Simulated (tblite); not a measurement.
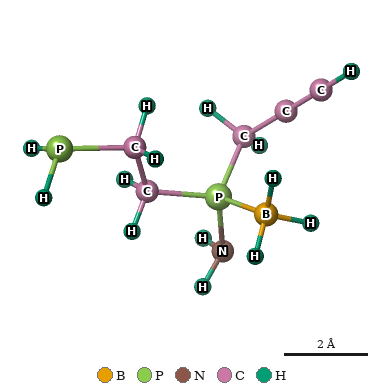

C₅H₁₄BNP₂, before the relaxation. The picture is a ball-and-stick view, seen at a tilt.

Computed with tblite, GFN2-xTB geometry optimisation, gas phase.

```xyz
23

B    -1.7014   -0.2455   -1.1745
P    -0.4038   -0.7456    0.0501
N    -0.3993   -2.5211    0.0963
C    -0.9196   -0.2233    1.7050
C    -2.0170    0.7117    1.5686
C    -2.9298    1.5058    1.4419
C     1.2729   -0.2462   -0.3468
C     1.4796    1.2341   -0.4418
P     3.2632    1.5302   -0.8664
H    -1.5002   -0.6627   -2.2605
H    -2.7265   -0.8114   -0.8307
H    -1.9443    0.9247   -1.1996
H     0.1671   -2.8251    0.9349
H     0.0417   -2.9066   -0.7864
H    -1.1914   -1.0679    2.3621
H    -0.0252    0.2653    2.1770
H    -3.7214    2.1969    1.3340
H     1.9170   -0.5957    0.5020
H     1.6006   -0.7764   -1.2308
H     1.2200    1.7889    0.4657
H     0.8818    1.6155   -1.3172
H     3.5620    1.1224   -2.2216
H     4.0692    0.7590    0.0488
```

**Predict the outcome.**

After 190 geometry steps the energy has fallen by 1.733 eV. The largest move after the best rigid fit is that of H17, 2.06 Å. By element the largest moves are H 2.06 Å, C 1.43 Å, P 0.75 Å, B 0.59 Å, N 0.41 Å. Among the contacts that change: P2–N3 1.776 → 1.704 Å, B1–P2 1.853 → 1.923 Å, P2–C7 1.794 → 1.847 Å, P9–H22 1.446 → 1.396 Å. Among the angles between lasting bonds that change: H22–P9–H23 109.2° → 91.6°, C8–P9–H22 111.6° → 95.6°, C8–P9–H23 107.8° → 95.3°. Among other motions, groups turn about P2–N3 by about 130°, P2–C4 by about 50°.

Final geometry:

```xyz
23

B    -1.7260   -0.7112   -1.5323
P    -0.4782   -0.9072   -0.0822
N    -0.0278   -2.5133    0.2675
C    -1.0033   -0.4215    1.6276
C    -1.3716    0.9710    1.6930
C    -1.6802    2.1263    1.7480
C     1.2114   -0.1777   -0.2377
C     1.1397    1.3144   -0.5227
P     2.8016    2.1170   -0.7595
H    -1.1340   -1.1591   -2.4697
H    -2.6470   -1.3951   -1.1955
H    -1.9975    0.4380   -1.6364
H     0.4148   -2.9327   -0.5458
H    -0.8569   -3.0672    0.4695
H    -1.8735   -1.0387    1.8758
H    -0.1939   -0.6475    2.3284
H    -1.9489    3.1391    1.7919
H     1.7797   -0.3877    0.6729
H     1.6994   -0.6968   -1.0696
H     0.6364    1.8381    0.2958
H     0.5494    1.4944   -1.4263
H     3.3007    1.1419   -1.6248
H     3.4009    1.5026    0.3423
```

After the run, drawn alike:

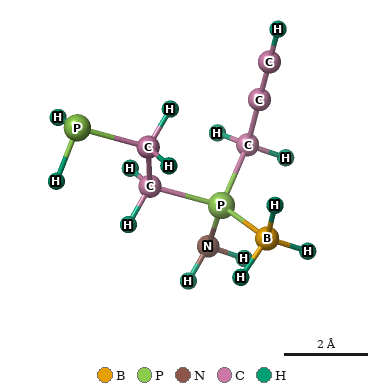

The GFN2-xTB geometry optimisation behind this (23 atoms in its input) needed 2 s of wall time on one thread of Arm Neoverse V1, with a peak memory of 0.18 GiB. The host was shared with other jobs, which can slow a run.
